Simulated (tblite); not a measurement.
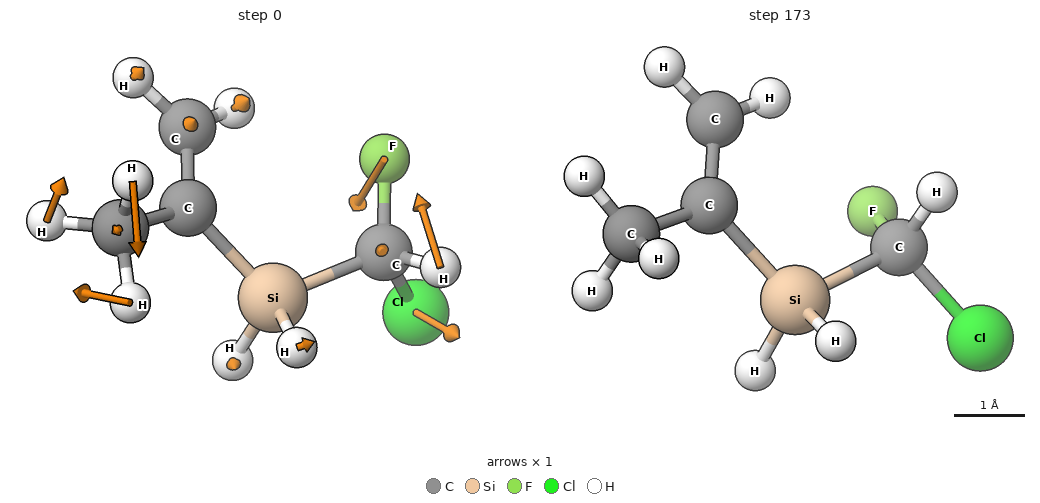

The structure of C4H8ClFSi before (left) and after (right) a relaxation, at one scale. The orange arrows give the displacements, at their true length.

A ball-and-stick model, seen from a free direction.

Method: GFN2-xTB geometry optimisation, gas phase (tblite). 

> Summarise the run.

The energy falls by 0.443 eV in 173 geometry steps. The atom that moves furthest after the best rigid fit is the F atom (1.50 Å). Largest moves by element: F 1.50 Å, Cl 1.23 Å, H 1.21 Å, C 0.31 Å, Si 0.10 Å. Near-neighbour distances that change, for instance: C–Si 1.854 → 1.931 Å, C–Si 1.829 → 1.887 Å, C–H 1.133 → 1.087 Å, C–H 1.105 → 1.080 Å. Among the angles between lasting bonds that change: Si–C–H 108.3° → 115.9°, C–C–H 115.4° → 121.8°, C–Si–C 114.2° → 109.6°. Among other motions, groups turn about C–Si by about 55°, C–C by about 55°. Cost: 2.2 s on 1 thread of Arm Neoverse N1, on a shared host.
